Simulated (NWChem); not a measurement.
Excited-state calculation of GeS

The run: excited-state calculation of GeS (germanium sulfide (GeS)). Method and program: TDA (B3LYP)/aug-pcseg-1, RKS (NWChem 7.3.0).

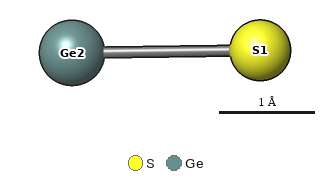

Figure 1. The structure (ball-and-stick view, seen at a tilt; atoms are numbered from 1 in the order of the input). Sticks mark near contacts.

**Summary**

```tsv
quantity	value
outcome	converged
total energy	−2475.050530 hartree
lowest excitation	3.79 eV
hardware	1 thread of Intel Xeon @ 2.50GHz (Skylake/Cascade Lake), 16 GiB of memory available, shared host
wall time	80 s
peak memory	0.11 GiB
```

**The input**
```
start ges
title "germanium sulfide (GeS)"
memory stack 880 mb heap 220 mb global 1100 mb
geometry units angstroms noautosym nocenter noautoz
 load format xyz ges.xyz
end
basis spherical bse
 * library aug-pcseg-1
end
dft
 xc b3lyp
 grid fine
 convergence energy 1e-08
 iterations 100
 mulliken
 print low
end
tddft
 cis
 nroots 4
 notriplet
end
task tddft
```

**File ges.xyz**
```
2
germanium sulfide (GeS)
S      0.000000     0.000000     0.000000
Ge     0.000000     0.000000     2.012086
```

Launched with:
```bash
nwchem ges.nw > ges.out
```

**Output**
```
Northwest Computational Chemistry Package (NWChem) 7.3.0
             --------------------------------------------------------

           Job information
           ---------------

    nwchem branch   = 7.3.0
    use scalapack   = T
    input           = ges.nw
    prefix          = ges.
    data base       = ./ges.db
    status          = startup
    nproc           =        1

           Memory information
           ------------------

    heap     =     28835836 doubles =      220.0 Mbytes
    stack    =    115343361 doubles =      880.0 Mbytes
    global   =    144179200 doubles =     1100.0 Mbytes (distinct from heap & stack)
    total    =    288358397 doubles =     2200.0 Mbytes
    verify   = yes
    hardfail = no

           Directory information
           ---------------------

  0 permanent = .
  0 scratch   = .

                                NWChem Input Module
                                -------------------

                              germanium sulfide (GeS)
                              -----------------------

 Scaling coordinates for geometry "geometry" by  1.889725989
 (inverse scale =  0.529177249)

                             Geometry "geometry" -> ""
                             -------------------------

 Output coordinates in angstroms (scale by  1.889725989 to convert to a.u.)

  No.       Tag          Charge          X              Y              Z
 ---- ---------------- ---------- -------------- -------------- --------------
    1 S                   16.0000     0.00000000     0.00000000     0.00000000
    2 Ge                  32.0000     0.00000000     0.00000000     2.01208600

      Atomic Mass
      -----------

      S                 31.972070
      Ge                73.921900

 Effective nuclear repulsion energy (a.u.)     134.6556516411

            Nuclear Dipole moment (a.u.)
            ----------------------------
        X                 Y               Z
 ---------------- ---------------- ----------------
     0.0000000000     0.0000000000   121.6733185747

            XYZ format geometry
            -------------------
     2
 geometry
 S                     0.00000000     0.00000000     0.00000000
 Ge                    0.00000000     0.00000000     2.01208600

 ==============================================================================
                                internuclear distances
 ------------------------------------------------------------------------------
       center one      |      center two      | atomic units |  angstroms
 ------------------------------------------------------------------------------
    2 Ge               |   1 S                |     3.80229  |     2.01209
 ------------------------------------------------------------------------------
                         number of included internuclear distances:          1
 ==============================================================================

 Summary of "ao basis" -> "" (spherical)
 ------------------------------------------------------------------------------
       Tag                 Description            Shells   Functions and Types
 ---------------- ------------------------------  ------  ---------------------
 *                        aug-pcseg-1                 on all atoms

                                 NWChem DFT Module
                                 -----------------

                              germanium sulfide (GeS)

                      Basis "ao basis" -> "ao basis" (spherical)
                      -----
  [basis functions not shown]

 Summary of "ao basis" -> "ao basis" (spherical)
 ------------------------------------------------------------------------------
       Tag                 Description            Shells   Functions and Types
 ---------------- ------------------------------  ------  ---------------------
 S                        aug-pcseg-1               11       27   5s4p2d
 Ge                       aug-pcseg-1               14       36   6s5p3d

  Caching 1-el integrals
   Time after variat. SCF:      1.2

     ---------------------------------------------
      Total Density - Mulliken Population Analysis
     ---------------------------------------------

    Atom       Charge   Shell Charges
 -----------   ------   -------------------------------------------------------
    1 S   16    16.88   2.00  2.00  1.21  0.72 -0.06  5.99  3.49  1.47  0.02  0.02  0.01
    2 Ge  32    31.12   2.00  2.00  2.00  1.10  0.93  0.05  6.00  5.98  0.59  0.45 -0.02 10.03  0.07 -0.05
   Time prior to 1st pass:      1.2

           Memory utilization after 1st SCF pass:
           Heap Space remaining (MW):        0.00                 170
          Stack Space remaining (MW):      115.34           115342908

   convergence    iter        energy       DeltaE   RMS-Dens  Diis-err    time
 ---------------- ----- ----------------- --------- --------- ---------  ------
 d= 0,ls=0.0,diis     1  -2474.9819486121 -2.61D+03  3.65D-02  3.54D-01     2.8
 d= 0,ls=0.0,diis     2  -2474.4095555179  5.72D-01  2.48D-02  3.17D+00     4.5
 d= 0,ls=0.0,diis     3  -2475.0490472511 -6.39D-01  2.24D-03  9.25D-03     6.1
 d= 0,ls=0.0,diis     4  -2475.0501986546 -1.15D-03  9.52D-04  1.73D-03     7.6
 d= 0,ls=0.0,diis     5  -2475.0505249107 -3.26D-04  1.40D-04  3.71D-05     9.1
  Resetting Diis
 d= 0,ls=0.0,diis     6  -2475.0505299794 -5.07D-06  2.30D-05  1.41D-06    10.5
 d= 0,ls=0.0,diis     7  -2475.0505302831 -3.04D-07  5.77D-06  7.84D-09    12.0
 d= 0,ls=0.0,diis     8  -2475.0505302833 -1.90D-10  2.60D-06  8.48D-09    13.5

         Total DFT energy =    -2475.050530283283
      One electron energy =    -3712.931153201242
           Coulomb energy =     1207.992363414078
    Exchange-Corr. energy =     -104.767392137176
 Nuclear repulsion energy =      134.655651641056

 Numeric. integr. density =       47.999999980331

     Total iterative time =     12.3s

     ---------------------------------------------
      Total Density - Mulliken Population Analysis
     ---------------------------------------------

    Atom       Charge   Shell Charges
 -----------   ------   -------------------------------------------------------
    1 S   16    16.28   2.00  1.99  1.26  0.66 -0.02  5.98  3.18  1.14  0.04  0.03  0.02
    2 Ge  32    31.72   2.00  2.00  2.00  1.27  0.68  0.01  6.00  5.97  0.94  0.79 -0.02  9.99  0.12 -0.03

     -------------------------------------------
      Total Density - Lowdin Population Analysis
     -------------------------------------------

    Atom       Charge   Shell Charges
 -----------   ------   -------------------------------------------------------
    1 S   16    16.26   2.00  1.96  0.95  0.57  0.17  5.90  2.88  1.41  0.20  0.03  0.19
    2 Ge  32    31.74   2.00  2.00  1.95  0.87  0.52  0.15  5.99  5.78  1.10  0.91  0.08  9.88  0.33  0.19
                                NWChem TDDFT Module
                                -------------------

                              germanium sulfide (GeS)

            General Information
            -------------------
           No. of orbitals :     126
            Alpha orbitals :      63
             Beta orbitals :      63
        Alpha frozen cores :       0
         Beta frozen cores :       0
     Alpha frozen virtuals :       0
      Beta frozen virtuals :       0
         Spin multiplicity :       1
    Number of AO functions :      63
        Use of symmetry is : off
      Symmetry adaption is : off
         Schwarz screening :  0.10D-08

              XC Information
              --------------
                  B3LYP Method XC Potential
              Hartree-Fock (Exact) Exchange   0.20
                 Slater Exchange Functional   0.80 local
             Becke 1988 Exchange Functional   0.72 non-local
       Lee-Yang-Parr Correlation Functional   0.81
           VWN I RPA Correlation Functional   0.19 local

             TDDFT Information
             -----------------
          Calculation type : Tamm-Dancoff TDDFT
         Wavefunction type : Restricted singlets
          No. of electrons :      48
           Alpha electrons :      24
            Beta electrons :      24
              No. of roots :       4
          Max subspacesize :    4800
            Max iterations :     100
               Target root :       1
           Target symmetry : none
      Symmetry restriction : off
                 Algorithm : Optimal
        Davidson threshold :  0.10D-03

            Memory Information
            ------------------
          Available GA space size is         144175231 doubles
          Available MA space size is         110616116 doubles
          Length of a trial vector is          936
          Algorithm : Incore multiple tensor contraction
          Estimated peak GA usage is          13621059 doubles
          Estimated peak MA usage is              8400 doubles

    4 smallest eigenvalue differences (eV)
--------------------------------------------------------
  No. Spin  Occ  Vir  Irrep   E(Occ)    E(Vir)   E(Diff)
--------------------------------------------------------
    1    1   24   25 a        -0.288    -0.098     5.157
    2    1   23   25 a        -0.288    -0.098     5.157
    3    1   24   26 a        -0.288    -0.098     5.157
    4    1   23   26 a        -0.288    -0.098     5.157
--------------------------------------------------------

  Entering Davidson iterations

  Iter   NTrls   NConv    DeltaV     DeltaE      Time
  ----  ------  ------  ---------  ---------  ---------
    1      4       0     0.22E+00   0.10+100        9.8
    2      8       0     0.74E-01   0.70E-01       10.0
    3     12       3     0.24E-01   0.35E-01       10.5
    4     13       3     0.52E-02   0.96E-03        8.4
    5     14       3     0.14E-02   0.79E-04        9.1
    6     15       3     0.34E-03   0.57E-05        8.8
    7     16       4     0.85E-04   0.40E-06        8.6
  ----  ------  ------  ---------  ---------  ---------
  Convergence criterion met

  Ground state a       -2475.050530283283 a.u.

  ----------------------------------------------------------------------------
  Root   1 singlet a              0.139154726 a.u.                3.7866 eV
  ----------------------------------------------------------------------------
     Transition Moments    X -0.00000   Y  0.00000   Z  0.00000
     Transition Moments   XX -0.00000  XY  0.00000  XZ -0.00000
     Transition Moments   YY  0.00000  YZ  0.00000  ZZ  0.00000
     Dipole Oscillator Strength                    0.0000000000
     Electric Quadrupole                           0.0000000000
     Magnetic Dipole                               0.0000000000
     Total Oscillator Strength                     0.0000000000

          sigma_e =   1.8983 Angstrom
          sigma_h =   1.4590 Angstrom
         |d_h->e| =   1.1525 Angstrom
            d_exc =   2.6571 Angstrom
            d_CD1 =   1.5918 Angstrom
            d_CD2 =  -0.5261 Angstrom
            d_CD3 =   3.8097 Angstrom
     Pearson C.C. =   0.0001

     Occ.   23  a   ---  Virt.   25  a       -0.55285
     Occ.   23  a   ---  Virt.   26  a       -0.43937
     Occ.   24  a   ---  Virt.   25  a       -0.43937
     Occ.   24  a   ---  Virt.   26  a        0.55285
  ----------------------------------------------------------------------------
  Root   2 singlet a              0.148636661 a.u.                4.0446 eV
  ----------------------------------------------------------------------------
     Transition Moments    X  0.00000   Y -0.00000   Z -0.00000
     Transition Moments   XX  0.64957  XY -0.00000  XZ  0.00000
     Transition Moments   YY -0.64957  YZ -0.00000  ZZ -0.00000
     Dipole Oscillator Strength                    0.0000000000
     Electric Quadrupole                           0.0000000074
     Magnetic Dipole                               0.0000000000
     Total Oscillator Strength                     0.0000000074

          sigma_e =   1.9260 Angstrom
          sigma_h =   1.4591 Angstrom
         |d_h->e| =   1.1689 Angstrom
            d_exc =   2.6849 Angstrom
            d_CD1 =   1.6358 Angstrom
            d_CD2 =  -0.5236 Angstrom
            d_CD3 =   3.8538 Angstrom
     Pearson C.C. =  -0.0007

     Occ.   23  a   ---  Virt.   25  a       -0.18169
     Occ.   23  a   ---  Virt.   26  a       -0.68285
     Occ.   24  a   ---  Virt.   25  a        0.68285
     Occ.   24  a   ---  Virt.   26  a       -0.18169
  ----------------------------------------------------------------------------
  Root   3 singlet a              0.148636936 a.u.                4.0446 eV
  ----------------------------------------------------------------------------
     Transition Moments    X  0.00000   Y  0.00000   Z -0.00000
     Transition Moments   XX  0.00000  XY  0.64954  XZ  0.00000
     Transition Moments   YY -0.00000  YZ  0.00000  ZZ  0.00000
     Dipole Oscillator Strength                    0.0000000000
     Electric Quadrupole                           0.0000000074
     Magnetic Dipole                               0.0000000000
     Total Oscillator Strength                     0.0000000074

          sigma_e =   1.9260 Angstrom
          sigma_h =   1.4591 Angstrom
         |d_h->e| =   1.1689 Angstrom
            d_exc =   2.6849 Angstrom
            d_CD1 =   1.6358 Angstrom
            d_CD2 =  -0.5236 Angstrom
            d_CD3 =   3.8538 Angstrom
     Pearson C.C. =  -0.0007

     Occ.   23  a   ---  Virt.   25  a       -0.68285
     Occ.   23  a   ---  Virt.   26  a        0.18169
     Occ.   24  a   ---  Virt.   25  a       -0.18169
     Occ.   24  a   ---  Virt.   26  a       -0.68285
  ----------------------------------------------------------------------------
  Root   4 singlet a              0.227755170 a.u.                6.1975 eV
  ----------------------------------------------------------------------------
     Transition Moments    X -0.00000   Y -0.00000   Z -0.72894
     Transition Moments   XX -0.73378  XY -0.00000  XZ -0.00000
     Transition Moments   YY -0.73378  YZ -0.00000  ZZ -0.68272
     Dipole Oscillator Strength                    0.0806799569
     Electric Quadrupole                           0.0000000001
     Magnetic Dipole                               0.0000000000
     Total Oscillator Strength                     0.0806799569

          sigma_e =   2.4656 Angstrom
          sigma_h =   1.6177 Angstrom
         |d_h->e| =   1.2316 Angstrom
            d_exc =   3.2274 Angstrom
            d_CD1 =   2.0795 Angstrom
            d_CD2 =  -0.8100 Angstrom
            d_CD3 =   4.4589 Angstrom
     Pearson C.C. =  -0.0255

     Occ.   21  a   ---  Virt.   28  a        0.05016
     Occ.   22  a   ---  Virt.   27  a        0.50511
     Occ.   22  a   ---  Virt.   34  a       -0.26459
     Occ.   22  a   ---  Virt.   37  a        0.08744
     Occ.   22  a   ---  Virt.   40  a        0.08245
     Occ.   23  a   ---  Virt.   25  a       -0.34278
     Occ.   23  a   ---  Virt.   26  a        0.43131
     Occ.   23  a   ---  Virt.   30  a        0.05531
     Occ.   23  a   ---  Virt.   33  a       -0.08532
     Occ.   23  a   ---  Virt.   39  a       -0.05110
     Occ.   24  a   ---  Virt.   25  a        0.43131
     Occ.   24  a   ---  Virt.   26  a        0.34278
     Occ.   24  a   ---  Virt.   29  a        0.05531
     Occ.   24  a   ---  Virt.   32  a       -0.08532
     Occ.   24  a   ---  Virt.   38  a        0.05110

              Target root =      1
          Target symmetry = none
      Ground state energy =  -2475.050530283283
        Excitation energy =      0.139154725581

  stored tddft:energy   -2474.9113755577023

 Task  times  cpu:       78.8s     wall:       78.8s
 Total times  cpu:       78.8s     wall:       78.8s
```

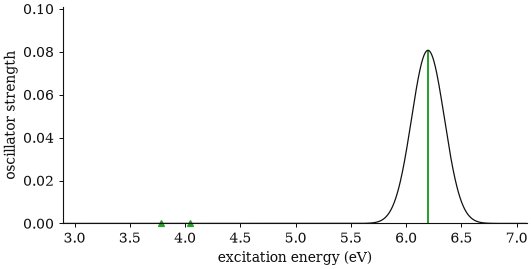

Figure 2. Computed excitations as sticks (degenerate states added up, dark ones marked on the axis), with a Gaussian envelope of 0.35 eV full width at half maximum, scaled to the tallest. Of the 4 states the lowest lies at 3.79 eV (f = 0.000); the strongest line is at 6.20 eV, or 200 nm (f = 0.081).
